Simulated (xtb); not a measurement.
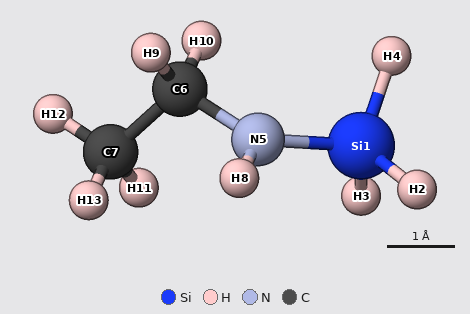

The input geometry (ball-and-stick view, seen at a tilt; atoms are numbered from 1 in the order of the input). Bond lengths as drawn: C–C 1.53 Å, C–H 1.09 to 1.10 Å, C–N 1.47 Å, H–N 1.01 Å, H–Si 1.45 Å and N–Si 1.72 Å.

## C$_{2}$H$_{9}$NSi: frequency calculation (part 1 of 2)

- system: C$_{2}$H$_{9}$NSi (SiH3(NHEt)), SMILES [H][Si]([H])([H])NCC
- method: GFN1-xTB (xtb 6.7.1)

The geometry was optimised with GFN1-xTB.

Output:
```
* xtb version 6.7.1
   ID    Z sym.   atoms
    1   14 Si     1
    2    1 H      2-4, 8-13
    3    7 N      5
    4    6 C      6, 7

           -------------------------------------------------
          |                Calculation Setup                |
           -------------------------------------------------

          program call               : xtb input.xyz --gfn 1 --input detailed.inp --hess
          coordinate file            : input.xyz
          omp threads                :                     1

           -------------------------------------------------
          |                 G F N 1 - x T B                 |
           -------------------------------------------------

      * Hamiltonian:
        H0-scaling (s, p, d)           1.850000    2.250000    2.000000
        zeta-weighting                 0.000000
      * Dispersion:
        s8                             2.400000
        a1                             0.630000
        a2                             5.000000
        s9                             0.000000
      * Repulsion:
        kExp                           1.500000
        rExp                           1.000000
      * Coulomb:
        alpha                          2.000000
        third order                    atomic
        anisotropic                    false
      * Halogen bond correction:
        rad-scale                      1.300000
        damping                        0.440000

          ...................................................
          :                      SETUP                      :
          :.................................................:
          :  # basis functions                  40          :
          :  # atomic orbitals                  39          :
          :  # shells                           27          :
          :  # electrons                        26          :
          :  # halogen bonds                     0          :
          :  max. iterations                   250          :
          :  Hamiltonian                  GFN1-xTB          :
          :  restarted?                      false          :
          :  GBSA solvation                  false          :
          :  PC potential                    false          :
          :  electronic temp.          300.0000000     K    :
          :  accuracy                    1.0000000          :
          :  -> integral cutoff          0.2500000E+02      :
          :  -> integral neglect         0.1000000E-07      :
          :  -> SCF convergence          0.1000000E-05 Eh   :
          :  -> wf. convergence          0.2000000E-04 e    :
          :  Broyden damping             0.4000000          :
          :  net charge                          0          :
          :  unpaired electrons                  0          :
          ...................................................

 iter      E             dE          RMSdq      gap      omega  full diag
   1    -14.3071277 -0.143071E+02  0.684E+00    5.30       0.0  T
   2    -14.3403582 -0.332305E-01  0.413E+00    6.12       1.0  T
   3    -14.3401715  0.186707E-03  0.667E-01    5.84       1.0  T
   4    -14.3423949 -0.222343E-02  0.146E-01    6.12       1.0  T
   5    -14.3425223 -0.127444E-03  0.151E-02    6.05       1.8  T
   6    -14.3425235 -0.114724E-05  0.339E-03    6.05       8.2  T
   7    -14.3425235 -0.656033E-07  0.130E-03    6.05      21.3  T
   8    -14.3425235 -0.115428E-07  0.619E-04    6.05      44.8  T
   9    -14.3425236 -0.256105E-08  0.862E-05    6.05     321.9  T
  10    -14.3425236 -0.862670E-10  0.103E-05    6.05    2701.8  T

   *** convergence criteria satisfied after 10 iterations ***

         #    Occupation            Energy/Eh            Energy/eV
      -------------------------------------------------------------
         1        2.0000           -0.7463375             -20.3089
       ...           ...                  ...                  ...
         7        2.0000           -0.5233276             -14.2405
         8        2.0000           -0.5030493             -13.6887
         9        2.0000           -0.4900130             -13.3339
        10        2.0000           -0.4688415             -12.7578
        11        2.0000           -0.4597070             -12.5093
        12        2.0000           -0.4559255             -12.4064
        13        2.0000           -0.4052401             -11.0271 (HOMO)
        14                         -0.1830266              -4.9804 (LUMO)
        15                         -0.1591651              -4.3311
        16                         -0.1476317              -4.0173
        17                         -0.1213291              -3.3015
        18                         -0.1138088              -3.0969
       ...                                ...                  ...
        39                          1.4449198              39.3183
      -------------------------------------------------------------
                  HL-Gap            0.2222135 Eh            6.0467 eV
             Fermi-level           -0.2941333 Eh           -8.0038 eV

 SCC (total)                   0 d,  0 h,  0 min,  0.014 sec
 SCC setup                      ...        0 min,  0.000 sec (  0.735%)
 Dispersion                     ...        0 min,  0.000 sec (  0.309%)
 classical contributions        ...        0 min,  0.000 sec (  0.169%)
 integral evaluation            ...        0 min,  0.003 sec ( 23.111%)
 iterations                     ...        0 min,  0.004 sec ( 26.445%)
 molecular gradient             ...        0 min,  0.007 sec ( 47.914%)
 printout                       ...        0 min,  0.000 sec (  1.240%)

         :::::::::::::::::::::::::::::::::::::::::::::::::::::
         ::                     SUMMARY                     ::
         :::::::::::::::::::::::::::::::::::::::::::::::::::::
         :: total energy             -14.180404646810 Eh    ::
         :: gradient norm              0.000023623123 Eh/a0 ::
         :: HOMO-LUMO gap              6.046736834769 eV    ::
         ::.................................................::
         :: SCC energy               -14.342523552327 Eh    ::
         :: -> electrostatic           0.018312151165 Eh    ::
         :: repulsion energy           0.166154874189 Eh    ::
         :: dispersion energy         -0.004035968671 Eh    ::
         :: halogen bond corr.         0.000000000000 Eh    ::
         :: add. restraining           0.000000000000 Eh    ::
         :: total charge               0.000000000000 e     ::
         :::::::::::::::::::::::::::::::::::::::::::::::::::::

           -------------------------------------------------
          |                Numerical Hessian                |
           -------------------------------------------------
step length          :   0.00500
SCC accuracy         :   0.05000
Hessian scale factor :   1.00000
frozen atoms in %    :   0.00000    0
RMS gradient         :   0.00002
estimated CPU  time      0.02 min

writing file <hessian>.

 projected vibrational frequencies (cm⁻¹)
eigval :       -0.00    -0.00    -0.00    -0.00     0.00     0.00
eigval :       53.28    95.82   166.62   226.70   349.08   499.98
eigval :      603.23   623.63   744.95   814.77   831.13   862.19
eigval :      899.73   959.98  1059.13  1081.77  1121.22  1240.47
eigval :     1320.11  1349.60  1386.77  1463.59  1471.53  1480.66
eigval :     2201.34  2228.78  2248.81  2987.14  3012.77  3031.31
eigval :     3076.87  3079.13  3428.08
           -------------------------------------------------
          |                Property Printout                |
           -------------------------------------------------

    * Orbital Energies and Occupations

         #    Occupation            Energy/Eh            Energy/eV
      -------------------------------------------------------------
         1        2.0000           -0.7463375             -20.3089
         2        2.0000           -0.6484144             -17.6443
         3        2.0000           -0.6145130             -16.7218
         4        2.0000           -0.6042279             -16.4419
         5        2.0000           -0.5603773             -15.2486
         6        2.0000           -0.5387410             -14.6599
         7        2.0000           -0.5233276             -14.2405
         8        2.0000           -0.5030493             -13.6887
         9        2.0000           -0.4900129             -13.3339
        10        2.0000           -0.4688415             -12.7578
        11        2.0000           -0.4597071             -12.5093
        12        2.0000           -0.4559256             -12.4064
        13        2.0000           -0.4052401             -11.0271 (HOMO)
        14                         -0.1830268              -4.9804 (LUMO)
        15                         -0.1591653              -4.3311
        16                         -0.1476318              -4.0173
        17                         -0.1213291              -3.3015
        18                         -0.1138088              -3.0969
        19                         -0.0994996              -2.7075
        20                         -0.0649957              -1.7686
        21                         -0.0598793              -1.6294
        22                         -0.0508177              -1.3828
        23                         -0.0488857              -1.3302
        24                         -0.0418111              -1.1377
       ...                                ...                  ...
        39                          1.4449197              39.3183
      -------------------------------------------------------------
                  HL-Gap            0.2222133 Eh            6.0467 eV
             Fermi-level           -0.2941334 Eh           -8.0038 eV

  Mulliken/CM5 charges         n(s)   n(p)   n(d)
     1Si    0.28096  0.04533   1.211  1.853  0.655
     2H    -0.07435  0.01764   1.074  0.000  0.000
     3H    -0.07745  0.01192   1.077  0.000  0.000
     4H    -0.07435  0.01659   1.074  0.000  0.000
     5N    -0.41319 -0.73499   1.441  3.973  0.000
     6C     0.10512  0.05298   1.004  2.891  0.000
     7C    -0.09863 -0.24458   1.013  3.086  0.000
     8H     0.21214  0.40747   0.788  0.000  0.000
     9H     0.01673  0.07977   0.983  0.000  0.000
    10H     0.02878  0.09395   0.971  0.000  0.000
    11H     0.03653  0.09072   0.963  0.000  0.000
    12H     0.02908  0.08072   0.971  0.000  0.000
    13H     0.02863  0.08248   0.971  0.000  0.000

Wiberg/Mayer (AO) data.
largest (>0.10) Wiberg bond orders for each atom

 ---------------------------------------------------------------------------
     #   Z sym  total        # sym  WBO       # sym  WBO       # sym  WBO
 ---------------------------------------------------------------------------
     1  14 Si   4.288 --     5 N    1.347     2 H    0.945     4 H    0.945
                             3 H    0.942
     2   1 H    0.989 --     1 Si   0.945
     3   1 H    0.990 --     1 Si   0.942
     4   1 H    0.989 --     1 Si   0.945
     5   7 N    3.265 --     1 Si   1.347     6 C    0.943     8 H    0.912
     6   6 C    3.971 --     7 C    1.014     9 H    0.981    10 H    0.977
                             5 N    0.943
     7   6 C    3.997 --     6 C    1.014    13 H    0.988    12 H    0.986
                            11 H    0.986
     8   1 H    0.959 --     5 N    0.912
     9   1 H    1.010 --     6 C    0.981
    10   1 H    1.006 --     6 C    0.977
    11   1 H    1.006 --     7 C    0.986
    12   1 H    1.005 --     7 C    0.986
    13   1 H    1.006 --     7 C    0.988
```

Cost: the xtb run behind this (13 atoms in its input) took 1.1 s of wall time on one thread of Intel Xeon Platinum 8259CL (Skylake/Cascade Lake). Command: `xtb input.xyz --gfn 1 --input detailed.inp --hess | tee input.out`. The host was shared with other jobs.
